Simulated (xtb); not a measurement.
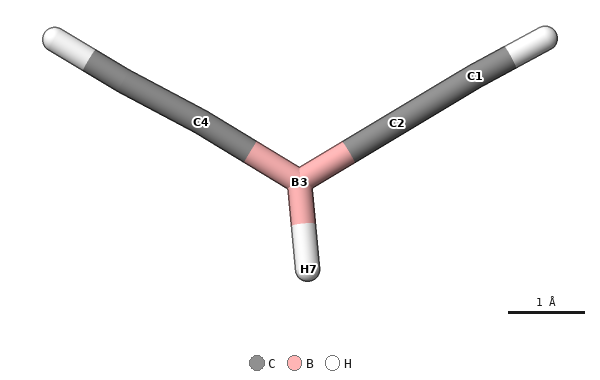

Figure 1. The structure as given in the input (stick view, seen on its broad side; atoms are numbered from 1 in the order of the input).

**Geometry relaxation of C4H3B (part 1 of 4)**

C4H3B, SMILES C#CBC#C, computed with GFN2-xTB (xtb 6.7.1 later snapshot).

## Log
```
* xtb version 6.7.1
   ID    Z sym.   atoms
    1    6 C      1, 2, 4, 5
    2    5 B      3
    3    1 H      6-8

           -------------------------------------------------
          |                Calculation Setup                |
           -------------------------------------------------

          program call               : xtb mol.xyz -u 0 --opt vtight --parallel 1
          coordinate file            : mol.xyz
          omp threads                :                     1

           -------------------------------------------------
          |                 G F N 2 - x T B                 |
           -------------------------------------------------

      * Hamiltonian:
        H0-scaling (s, p, d)           1.850000    2.230000    2.230000
        zeta-weighting                 0.500000
      * Dispersion:
        s8                             2.700000
        a1                             0.520000
        a2                             5.000000
        s9                             5.000000
      * Repulsion:
        kExp                           1.500000    1.000000
        rExp                           1.000000
      * Coulomb:
        alpha                          2.000000
        third order                    shell-resolved
        anisotropic                    true
        a3                             3.000000
        a5                             4.000000
        cn-shift                       1.200000
        cn-exp                         4.000000
        max-rad                        5.000000

          ...................................................
          :                      SETUP                      :
          :.................................................:
          :  # basis functions                  23          :
          :  # atomic orbitals                  23          :
          :  # shells                           13          :
          :  # electrons                        22          :
          :  max. iterations                   250          :
          :  Hamiltonian                  GFN2-xTB          :
          :  restarted?                      false          :
          :  GBSA solvation                  false          :
          :  PC potential                    false          :
          :  electronic temp.          300.0000000     K    :
          :  accuracy                    1.0000000          :
          :  -> integral cutoff          0.2500000E+02      :
          :  -> integral neglect         0.1000000E-07      :
          :  -> SCF convergence          0.1000000E-05 Eh   :
          :  -> wf. convergence          0.1000000E-03 e    :
          :  Broyden damping             0.4000000          :
          :  net charge                          0          :
          :  unpaired electrons                  0          :
          ...................................................

 iter      E             dE          RMSdq      gap      omega  full diag
   1    -11.4223257 -0.114223E+02  0.112E+01    4.12       0.0  T
   2    -11.4835538 -0.612280E-01  0.721E+00    2.77       1.0  T
   3    -11.4193903  0.641635E-01  0.278E+00    3.67       1.0  T
   4    -11.4687144 -0.493241E-01  0.199E+00    3.29       1.0  T
   5    -11.5022870 -0.335727E-01  0.600E-01    3.36       1.0  T
   6    -11.5024469 -0.159870E-03  0.262E-01    3.40       1.0  T
   7    -11.5026875 -0.240563E-03  0.171E-01    3.37       1.0  T
   8    -11.5028960 -0.208564E-03  0.567E-02    3.36       1.0  T
   9    -11.5029027 -0.665752E-05  0.121E-02    3.37       2.9  T
  10    -11.5029038 -0.107487E-05  0.645E-03    3.37       5.5  T
  11    -11.5029038 -0.237735E-07  0.175E-03    3.37      20.2  T
  12    -11.5029038 -0.187435E-07  0.881E-04    3.37      40.1  T
  13    -11.5029038 -0.608168E-08  0.426E-05    3.37     829.5  T

   *** convergence criteria satisfied after 13 iterations ***

         #    Occupation            Energy/Eh            Energy/eV
      -------------------------------------------------------------
         1        2.0000           -0.6088646             -16.5681
       ...           ...                  ...                  ...
         5        2.0000           -0.4886209             -13.2961
         6        2.0000           -0.4560949             -12.4110
         7        2.0000           -0.4465731             -12.1519
         8        2.0000           -0.4368789             -11.8881
         9        2.0000           -0.4214440             -11.4681
        10        2.0000           -0.4124628             -11.2237
        11        2.0000           -0.4049333             -11.0188 (HOMO)
        12                         -0.2811644              -7.6509 (LUMO)
        13                         -0.1591149              -4.3297
        14                         -0.1447868              -3.9398
        15                         -0.1382349              -3.7616
        16                         -0.0613640              -1.6698
       ...                                ...                  ...
        23                          1.6190574              44.0568
      -------------------------------------------------------------
                  HL-Gap            0.1237689 Eh            3.3679 eV
             Fermi-level           -0.3430489 Eh           -9.3348 eV

 SCC (total)                   0 d,  0 h,  0 min,  0.003 sec
 SCC setup                      ...        0 min,  0.000 sec (  1.936%)
 Dispersion                     ...        0 min,  0.000 sec (  1.258%)
 classical contributions        ...        0 min,  0.000 sec (  0.233%)
 integral evaluation            ...        0 min,  0.000 sec ( 10.414%)
 iterations                     ...        0 min,  0.002 sec ( 62.954%)
 molecular gradient             ...        0 min,  0.001 sec ( 21.008%)
 printout                       ...        0 min,  0.000 sec (  1.879%)

         :::::::::::::::::::::::::::::::::::::::::::::::::::::
         ::                     SUMMARY                     ::
         :::::::::::::::::::::::::::::::::::::::::::::::::::::
         :: total energy             -11.161465572724 Eh    ::
         :: gradient norm              0.158935658329 Eh/a0 ::
         :: HOMO-LUMO gap              3.367924113105 eV    ::
         ::.................................................::
         :: SCC energy               -11.502904881510 Eh    ::
         :: -> isotropic ES            0.020218089840 Eh    ::
         :: -> anisotropic ES          0.001034498715 Eh    ::
         :: -> anisotropic XC          0.017188925224 Eh    ::
         :: -> dispersion             -0.003705547383 Eh    ::
         :: repulsion energy           0.341439308786 Eh    ::
         :: add. restraining           0.000000000000 Eh    ::
         :: total charge               0.000000000000 e     ::
         :::::::::::::::::::::::::::::::::::::::::::::::::::::

      -----------------------------------------------------------
     |                   =====================                   |
     |                        A N C O P T                        |
     |                   =====================                   |
     |               Approximate Normal Coordinate               |
     |                Rational Function Optimizer                |
      -----------------------------------------------------------

          ...................................................
          :                      SETUP                      :
          :.................................................:
          :   optimization level         verytight          :
          :   max. optcycles                   200          :
          :   ANC micro-cycles                  20          :
          :   degrees of freedom                18          :
          :.................................................:
          :   RF solver                   davidson          :
          :   write xtbopt.log                true          :
          :   linear?                        false          :
          :   energy convergence         0.1000000E-06 Eh   :
          :   grad. convergence          0.2000000E-03 Eh/α :
          :   maximum RF displ.          1.0000000          :
          :   Hlow (freq-cutoff)         0.1000000E-01      :
          :   Hmax (freq-cutoff)         5.0000000          :
          :   S6 in model hess.         20.0000000          :
          ...................................................

generating ANC from exact Hessian ...
Using Lindh-Hessian (1995)
 Shifting diagonal of input Hessian by    9.7825152005092848E-003
 Lowest  eigenvalues of input Hessian
    0.000000    0.000000    0.000000    0.000000    0.000000    0.000000
    0.010000    0.010061    0.010141    0.010990    0.011580    0.038519
    0.068009    0.138925    0.148795    0.206350    0.458625    0.607067
 Highest eigenvalues
    0.670340    0.727432    0.975049    1.014432    2.442728    2.614531

........................................................................
.............................. CYCLE    1 ..............................
........................................................................

 iter      E             dE          RMSdq      gap      omega  full diag
   1    -11.5029038 -0.115029E+02  0.212E-05    3.37       0.0  T
   2    -11.5029038 -0.898837E-12  0.124E-05    3.37    2857.6  T
   3    -11.5029038 -0.193623E-12  0.561E-06    3.37    6301.7  T
     SCC iter.                  ...        0 min,  0.001 sec
     gradient                   ...        0 min,  0.001 sec
 * total energy  :   -11.1614656 Eh     change       -0.2634337E-11 Eh
   gradient norm :     0.1589357 Eh/α   predicted     0.0000000E+00 (-100.00%)
   displ. norm   :     0.2644739 α      lambda       -0.1296251E-01
   maximum displ.:     0.2254434 α      in ANC's #4, #6, #18, ...

........................................................................
.............................. CYCLE    2 ..............................
........................................................................

 iter      E             dE          RMSdq      gap      omega  full diag
   1    -11.4668142 -0.114668E+02  0.101E+00    3.24       0.0  T
   2    -11.4668195 -0.529353E-05  0.615E-01    3.26       1.0  T
   3    -11.4661466  0.672907E-03  0.256E-01    3.23       1.0  T
   4    -11.4668491 -0.702485E-03  0.359E-02    3.25       1.0  T
   5    -11.4668518 -0.269844E-05  0.234E-02    3.25       1.5  T
   6    -11.4668520 -0.149221E-06  0.148E-02    3.25       2.4  T
   7    -11.4668538 -0.183656E-05  0.200E-03    3.25      17.7  T
   8    -11.4668538 -0.191579E-07  0.597E-04    3.25      59.2  T
   9    -11.4668538 -0.191539E-09  0.107E-04    3.25     330.3  T
     SCC iter.                  ...        0 min,  0.001 sec
     gradient                   ...        0 min,  0.001 sec
 * total energy  :   -11.1657150 Eh     change       -0.4249382E-02 Eh
   gradient norm :     0.0251530 Eh/α   predicted    -0.6934596E-02 (  63.19%)
   displ. norm   :     0.4646791 α      lambda       -0.5607113E-02
   maximum displ.:     0.4375276 α      in ANC's #4, #5, #7, ...

........................................................................
.............................. CYCLE    3 ..............................
........................................................................

 iter      E             dE          RMSdq      gap      omega  full diag
   1    -11.4521343 -0.114521E+02  0.185E+00    3.11       0.0  T
   2    -11.4521729 -0.386906E-04  0.114E+00    3.12       1.0  T
   3    -11.4518526  0.320389E-03  0.206E-01    3.12       1.0  T
   4    -11.4522039 -0.351309E-03  0.524E-02    3.12       1.0  T
   5    -11.4522011  0.272991E-05  0.324E-02    3.13       1.1  T
   6    -11.4522087 -0.759773E-05  0.184E-02    3.13       1.9  T
   7    -11.4522117 -0.294264E-05  0.227E-03    3.13      15.6  T
   8    -11.4522117 -0.224520E-07  0.678E-04    3.13      52.1  T
   9    -11.4522117 -0.383540E-09  0.210E-04    3.13     168.0  T
     SCC iter.                  ...        0 min,  0.001 sec
     gradient                   ...        0 min,  0.001 sec
 * total energy  :   -11.1619222 Eh     change        0.3792737E-02 Eh
   gradient norm :     0.0836786 Eh/α   predicted    -0.3408928E-02 (-189.88%)
   displ. norm   :     0.2850137 α      lambda       -0.9636760E-02
   maximum displ.:     0.2255945 α      in ANC's #4, #1, #5, ...

........................................................................
.............................. CYCLE    4 ..............................
........................................................................

 iter      E             dE          RMSdq      gap      omega  full diag
   1    -11.4780055 -0.114780E+02  0.113E+00    3.27       0.0  T
   2    -11.4780146 -0.917035E-05  0.688E-01    3.27       1.0  T
   3    -11.4777622  0.252403E-03  0.167E-01    3.26       1.0  T
   4    -11.4780304 -0.268197E-03  0.304E-02    3.27       1.2  T
   5    -11.4780270  0.346872E-05  0.245E-02    3.27       1.4  T
   6    -11.4780321 -0.518501E-05  0.351E-03    3.27      10.1  T
   7    -11.4780322 -0.779363E-07  0.114E-03    3.27      31.1  T
   8    -11.4780322 -0.697687E-08  0.385E-04    3.27      91.7  T
   9    -11.4780322 -0.323256E-09  0.116E-04    3.27     303.9  T
     SCC iter.                  ...        0 min,  0.001 sec
     gradient                   ...        0 min,  0.001 sec
 * total energy  :   -11.1668401 Eh     change       -0.4917921E-02 Eh
   gradient norm :     0.0115064 Eh/α   predicted    -0.5209795E-02 (   5.93%)
   displ. norm   :     0.3433218 α      lambda       -0.1751486E-02
   maximum displ.:     0.2210857 α      in ANC's #2, #1, #4, ...

........................................................................
.............................. CYCLE    5 ..............................
........................................................................

 iter      E             dE          RMSdq      gap      omega  full diag
   1    -11.4759829 -0.114760E+02  0.991E-01    3.23       0.0  T
   2    -11.4759842 -0.133725E-05  0.600E-01    3.23       1.0  T
   3    -11.4755115  0.472757E-03  0.235E-01    3.24       1.0  T
   4    -11.4760103 -0.498828E-03  0.262E-02    3.23       1.4  T
   5    -11.4760082  0.208180E-05  0.231E-02    3.23       1.5  T
   6    -11.4760119 -0.366496E-05  0.582E-03    3.23       6.1  T
   7    -11.4760121 -0.207153E-06  0.107E-03    3.23      32.9  T
   8    -11.4760121 -0.136785E-07  0.274E-04    3.23     129.2  T
   9    -11.4760121 -0.212861E-10  0.311E-05    3.23    1136.8  T
     SCC iter.                  ...        0 min,  0.001 sec
     gradient                   ...        0 min,  0.001 sec
 * total energy  :   -11.1654964 Eh     change        0.1343723E-02 Eh
   gradient norm :     0.0292957 Eh/α   predicted    -0.9789684E-03 (-172.85%)
   displ. norm   :     0.2364512 α      lambda       -0.3379580E-02
   maximum displ.:     0.1582243 α      in ANC's #2, #1, #4, ...

........................................................................
.............................. CYCLE    6 ..............................
........................................................................
```

Cost: the xtb run behind this (8 atoms in its input) took 0.05 s (wall time) on one thread of Arm Neoverse V2. Launch command: `xtb mol.xyz -u 0 --opt vtight --parallel 1 | tee xtb.out`. The host was shared with other jobs, which can slow a run.
